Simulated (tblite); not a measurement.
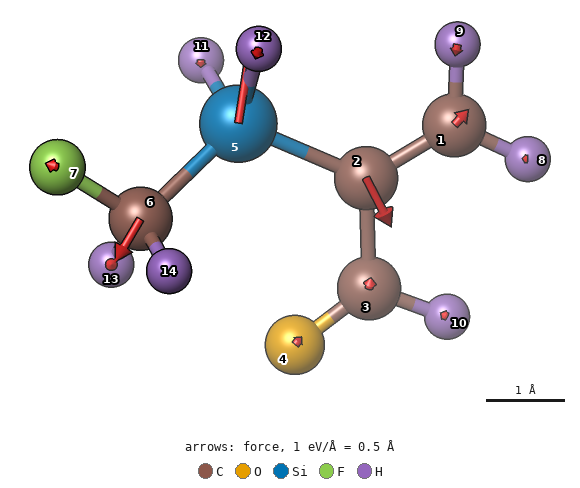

Starting geometry of C4H7FOSi with the computed forces as red arrows. A ball-and-stick model, seen from a free direction.

Method: tblite 0.8.0, GFN2-xTB geometry optimisation, gas phase. 

Is this structure relaxed? If not, where do the atoms go?

Answer. It isn't relaxed: the largest force vector, on Si5, is 2.20 eV/Å. The final displacements have little in common with the starting forces (cosine between the two patterns 0.04). Over 135 geometry steps the energy falls by 0.151 eV. The largest move after the best rigid fit is that of O4, 0.83 Å. Largest moves by element: O 0.83 Å, H 0.68 Å, C 0.39 Å, Si 0.27 Å, F 0.19 Å. Some distances before and after: Si5–C6 1.841 → 1.919 Å, C2–Si5 1.852 → 1.900 Å, C2–C3 1.489 → 1.461 Å, Si5–H12 1.491 → 1.466 Å. Among the angles between lasting bonds that change: C2–Si5–C6 115.4° → 107.5°, H11–Si5–H12 105.5° → 112.1°, C3–C2–Si5 117.3° → 113.0°. Among other motions, groups turn about C2–Si5 by about 35°.

Run time: the GFN2-xTB geometry optimisation behind this (14 atoms in its input) took 1.3 s (wall time) on one thread of Arm Neoverse N1, with a peak memory of 0.18 GiB. The host was shared with other jobs, which can slow a run.
